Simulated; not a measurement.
```yaml
crystal:
  lattice:
    - [7.67898, 0.00000, 0.00000]
    - [0.00000, 10.85361, 0.00000]
    - [0.00000, 0.00000, 3.83514]
  atoms:
    - { symbol: Ca, position: [0.25000, 0.25000, 0.00000] }
    - { symbol: Ca, position: [0.75000, 0.75000, 0.00000] }
    - { symbol: F, position: [0.24907, 0.87522, 0.50000] }
    - { symbol: F, position: [0.74907, 0.37522, 0.50000] }
    - { symbol: F, position: [0.24907, 0.12478, 0.50000] }
    - { symbol: F, position: [0.74907, 0.62478, 0.50000] }
    - { symbol: Ca, position: [0.00000, 0.50000, 0.50000] }
    - { symbol: Ca, position: [0.50000, 0.00000, 0.50000] }
    - { symbol: F, position: [0.00000, 0.12434, 0.00000] }
    - { symbol: F, position: [0.50000, 0.62434, 0.00000] }
    - { symbol: F, position: [0.00000, 0.37463, 0.00000] }
    - { symbol: F, position: [0.50000, 0.87463, 0.00000] }
    - { symbol: Cd, position: [0.00000, 0.00000, 0.50000] }
    - { symbol: Cd, position: [0.50000, 0.50000, 0.50000] }
    - { symbol: F, position: [0.00000, 0.62537, 0.00000] }
    - { symbol: F, position: [0.50000, 0.12537, 0.00000] }
    - { symbol: F, position: [0.00000, 0.87566, 0.00000] }
    - { symbol: F, position: [0.50000, 0.37566, 0.00000] }
    - { symbol: Ca, position: [0.25000, 0.75000, 0.00000] }
    - { symbol: Ca, position: [0.75000, 0.25000, 0.00000] }
    - { symbol: F, position: [0.25093, 0.37522, 0.50000] }
    - { symbol: F, position: [0.75093, 0.87522, 0.50000] }
    - { symbol: F, position: [0.25093, 0.62478, 0.50000] }
    - { symbol: F, position: [0.75093, 0.12478, 0.50000] }
```

Space group Cmmm; a cell that goes back to a database of computed crystals (as listed there, or changed since), not necessarily the ambient phase; started from the fluorite host prototype, which need not be the ambient phase.

These are results of DFT, r2SCAN, plane waves, PAW, not measurements.

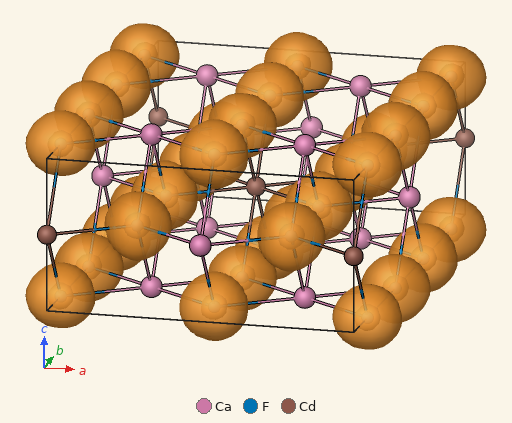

Ca3CdF8. Isosurface of the ELF at 0.7 (orange), seen slightly off an axis. Core shells and regions of very low density are left out. Sticks mark near contacts.

In a PAW calculation such maps are meaningful between the atoms, not at the nuclei.

Q: Describe the localisation domains.

A: The ELF exceeds this value in 16 regions wrapped around F (the valence shell of each), counted in one cell of 24 atoms. Regions shared between cells count once. Profiles from the grid: Cd–F (2.34 Å): the ELF peaks at about 0.80 in the valence shell of F, 0.6 Å from its nucleus, and drops to about 0.05 between the two atoms: no shared electron pair shows on this line. Ca–F (2.35 Å): the ELF peaks at about 0.80 in the valence shell of F, 0.6 Å from its nucleus, and drops to about 0 between the two atoms: a closed-shell, largely ionic contact.

The r2SCAN relaxation behind this (12 atoms in its input) needed 16 s of wall time on one NVIDIA H100 GPU, with 2 threads of AMD EPYC 7R13 (Zen 3). The machine was shared, and the program was a development build.
